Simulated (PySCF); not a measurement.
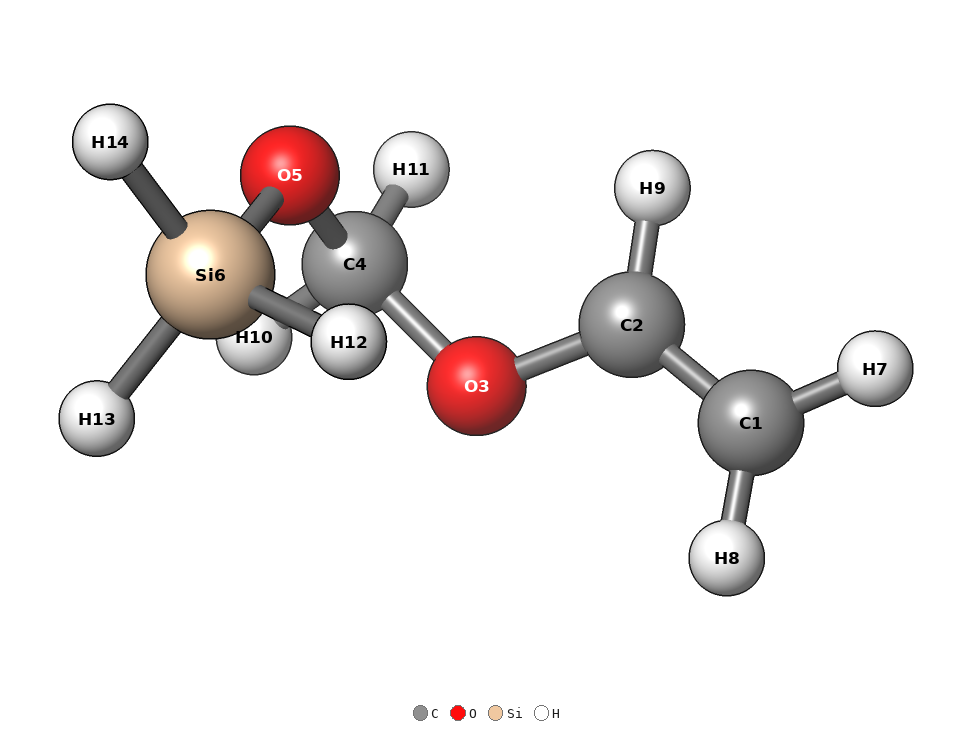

Computed geometry: PBE0-D3(BJ)/def2-SVP optimisation. No frequency run is at hand to confirm it as a minimum. Method: delta-SCF UKS SCAN, pcX-2 on the ionised atom, pcseg-1 elsewhere, non-relativistic (PySCF 2.14.0).

Give the core-electron binding energies (to vacuum; p and d levels without spin–orbit splitting) of C1 1s, C2 1s, O3 1s, C4 1s, O5 1s, Si6 1s, Si6 2p.

```tsv
atom	level	binding energy (eV)
C1	1s	289.9
C2	1s	292.1
O3	1s	538.7
C4	1s	294.0
O5	1s	537.9
Si6	1s	1843.1
Si6	2p	107.8
```

Time and hardware: the PySCF run behind this (14 atoms in its input) needed 52 s on one thread of Arm Neoverse V1, with a peak memory of 0.56 GiB. The host was shared with other jobs.
